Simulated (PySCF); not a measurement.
**C3H8BO2Si (doublet): density, localisation and related maps**

The calculation's input:

```
{"job": {"kind": "epr", "basis": "pcH-1"}, "charge": 0, "multiplicity": 2}
O      0.547964    -2.327708     1.034697
B      0.338911    -1.084300     0.553379
O      1.379294    -0.323222     0.173705
Si     1.866704     1.122794    -0.350441
C     -1.150851    -0.572237     0.450772
C     -1.467492     0.859060     0.397222
C     -1.598393     0.115884    -0.846565
H      1.467126    -2.596154     1.076433
H      2.179518     0.928578    -1.768153
H      0.843728     2.150957    -0.160316
H      3.059583     1.385821     0.454446
H     -1.873498    -1.222102     0.942468
H     -2.174419     1.435532     0.955316
H     -2.581969    -0.099935    -1.252782
H     -0.840620     0.235023    -1.610304
```

Command:

```sh
OMP_NUM_THREADS=1 python probes_run.py task.json out
```

Geometry: GFN2-xTB.

The calculation used UKS B3LYP, pcH-1 on B C H O Si, non-relativistic, mean-field spin-orbit, GIAO (PySCF 2.14.0, density-fitted response routines).

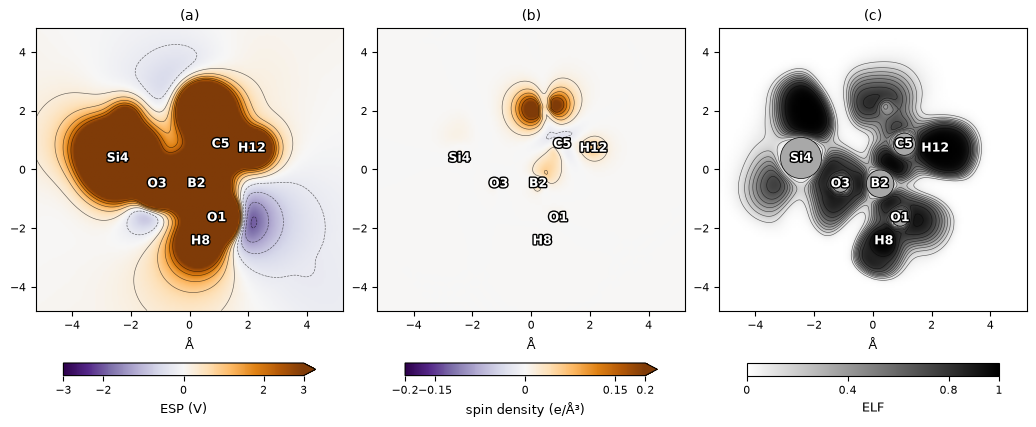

Figure 1. (a) molecular electrostatic potential; (b) spin density (α minus β); (c) electron localisation function on the plane of atoms B2, O1 and H8. Grey discs cover the atomic cores in the ELF map.

Question: Describe what can be read from this map.

Answer: The plane passes through O, B, Si, C and H nuclei.
B–O (1.34 Å): the ELF peaks at about 0.90 between the atoms, as expected for a polar covalent bond.
C–B (1.58 Å): the ELF peaks at about 1 between the atoms (a shared electron pair).
Si–O (1.61 Å): the ELF peaks at about 0.85 between the atoms (a polar covalent bond).
O–H (0.96 Å): the ELF climbs to about 1 towards the hydrogen, as it does in any bond to H; a covalent bond by its length.
C–H (1.09 Å): the ELF climbs to about 1 towards the hydrogen; an ordinary covalent bond to hydrogen.
The ELF also peaks beside O1 and O3, away from the bonds: non-bonding electrons, paired or unpaired.
The unpaired spin (1 electron) lies mostly on C6 (about 0.7), in electrons by Hirshfeld's partition.
In this plane, outside the dense part of the molecule, the potential is most negative (−2.0 V) near O1.

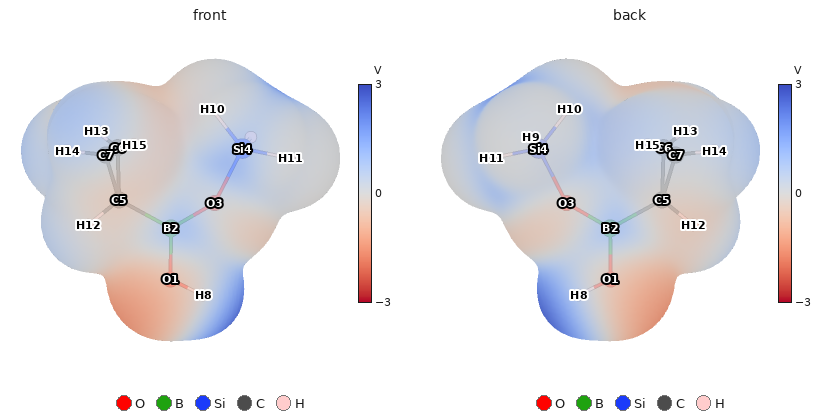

Figure 2. The molecular electrostatic potential painted on the density surface at 0.002 e/bohr³, seen from the front and from behind; the colour scale runs from red (negative) to blue (positive).

Question: Which sites attract a positive test charge, and which a negative one?

Answer: A positive charge is drawn to the negative regions and a negative charge to the positive ones. The most negative region (about −1.5 V) lies over O1, the most positive (about +2.4 V) over H8. O1 is a likely acceptor of a hydrogen bond.

The PySCF run behind this (15 atoms in its input) needed 68 s of wall time on one thread of Arm Neoverse V1, with a peak memory of 0.96 GiB. The host was shared, so the time is rough.
